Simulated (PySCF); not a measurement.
## Run report: SiOCl$_{2}$, single-point calculation

System: SiOCl$_{2}$.
Method: RKS-based PBE0, Si def2-TZVP, O def2-TZVP, Cl def2-TZVP; non-relativistic Hamiltonian; density fitting (PySCF 2.14.0).

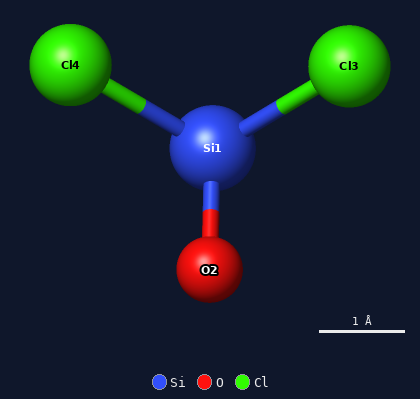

Fig. 1: The structure as given in the input (ball-and-stick view, seen at a tilt; atoms are numbered from 1 in the order of the input).

### Input
```python
from pyscf import gto, scf, dft
mol = gto.M(atom='''
Si    -0.000000    -0.820820     0.000010
O     -1.639900    -0.807460     0.000010
Cl     0.375040     0.513010     1.644000
Cl     0.375050     0.513020    -1.644010''',
    basis={'Si': 'def2-TZVP', 'O': 'def2-TZVP', 'Cl': 'def2-TZVP'},
    charge=0, spin=0)
mf = dft.RKS(mol, xc='PBE0')
mf.grids.atom_grid = (50, 194)
aux = {'Si': 'def2-universal-JKFIT', 'O': 'def2-universal-JKFIT', 'Cl': 'def2-universal-JKFIT'}
mf = mf.density_fit(auxbasis=aux)
mf.conv_tol = 1e-08
mf.diis_space = 10
mf.max_cycle = 60
mf.init_guess = 'minao'
mf.verbose = 4
mf.kernel()
```

The script is an equivalent of the set-up of the self-consistent field. The run itself was carried out by a driver, which started from the orbitals of the step before it where there was one and computed the further properties.

Command:
```bash
OMP_NUM_THREADS=4 python axn.py task.json out
```

### Output
```
init E= -1284.86861139038
  HOMO = -0.365682343035458  LUMO = -0.216693256750759  gap/eV = 4.05420
cycle= 1 E= -1284.36300102707  delta_E= 0.506  |g|= 1.12  |ddm|= 2.03
  HOMO = -0.141781131457971  LUMO = -0.104830246185915  gap/eV = 1.00548
cycle= 2 E= -1278.78122656262  delta_E= 5.58  |g|= 3.89  |ddm|=  3.2
  HOMO = -0.300032403498789  LUMO = -0.227546950606701  gap/eV = 1.97243
cycle= 3 E= -1284.64662061778  delta_E= -5.87  |g|= 0.376  |ddm|= 2.85
  HOMO = -0.257013300713518  LUMO = -0.196437746429979  gap/eV = 1.64834
cycle= 4 E= -1284.59812543751  delta_E= 0.0485  |g|= 0.615  |ddm|= 0.777
  HOMO = -0.30641209577128  LUMO = -0.220603909302255  gap/eV = 2.33496
cycle= 5 E= -1284.68553984563  delta_E= -0.0874  |g|= 0.142  |ddm|= 0.364
  HOMO = -0.313937952719049  LUMO = -0.214457246149344  gap/eV = 2.70701
cycle= 6 E= -1284.68985926463  delta_E= -0.00432  |g|= 0.057  |ddm|= 0.0758
  HOMO = -0.318870995065063  LUMO = -0.216124516757539  gap/eV = 2.79587
cycle= 7 E= -1284.69054979445  delta_E= -0.000691  |g|= 0.00758  |ddm|= 0.033
  HOMO = -0.318718052020593  LUMO = -0.215936683234986  gap/eV = 2.79682
cycle= 8 E= -1284.69056046392  delta_E= -1.07e-05  |g|= 0.00327  |ddm|= 0.00412
  HOMO = -0.318956971135156  LUMO = -0.215916325949827  gap/eV = 2.80388
cycle= 9 E= -1284.69056301871  delta_E= -2.55e-06  |g|= 0.000317  |ddm|= 0.00214
  HOMO = -0.318982492450891  LUMO = -0.215926062256358  gap/eV = 2.80431
cycle= 10 E= -1284.69056304776  delta_E= -2.9e-08  |g|= 5.84e-05  |ddm|= 0.000281
  HOMO = -0.318982223170614  LUMO = -0.215925822987494  gap/eV = 2.80431
cycle= 11 E= -1284.69056305077  delta_E= -3.01e-09  |g|= 3.14e-05  |ddm|= 0.000155
  HOMO = -0.3189887792294  LUMO = -0.215925409959532  gap/eV = 2.80450
```

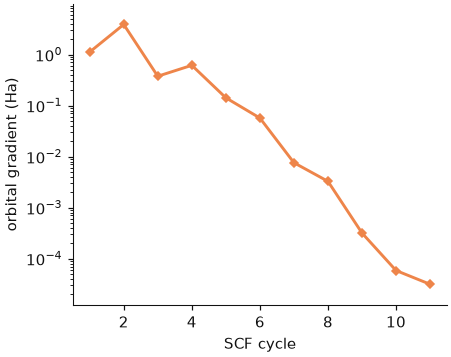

Fig. 2: Convergence of the self-consistent field: orbital gradient against the SCF cycle. The residual comes down, with one marked jump up, by a factor of about 3, at step 2.

```
Extra cycle  E= -1284.69056305011  delta_E= 6.61e-10  |g|= 7.51e-05  |ddm|= 8.54e-05
converged SCF energy = -1284.69056305011
```

### Key numbers

| quantity | value |
| --- | --- |
| outcome | converged |
| SCF energy | −1284.690563 hartree |
| hardware | 4 threads of Arm Neoverse V1, 24 GiB of memory available, shared host |
| wall time | 7.1 s (CPU time 23 s) |
| peak memory | 0.44 GiB |
